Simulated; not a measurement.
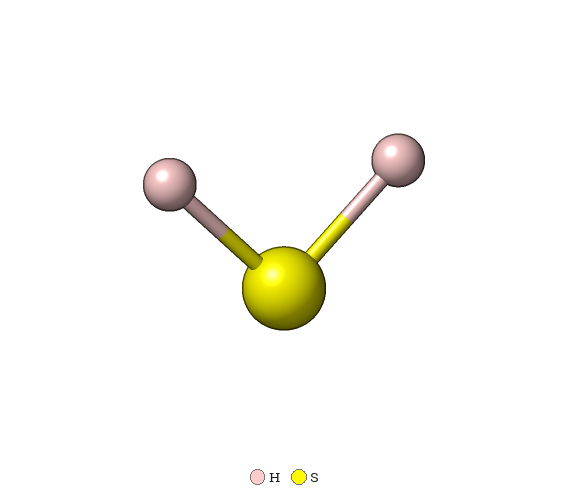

Sticks follow a distance rule. Harmonic vibrations computed with RKS PBE0-D4/def2-TZVP at a stationary point of the same level.

**Minimum or transition state?**

A minimum: no imaginary frequency, and the lowest mode lies at 1209 cm⁻¹.

**List the wavenumbers.**

3 modes: 1209, 2724, 2739 cm⁻¹.

Run time: the PBE0-D4/def2-TZVP vibrational analysis behind this (3 atoms in its input) took 0.9 s on 8 threads of Arm Neoverse V2. The host was shared, and the program was a development build.
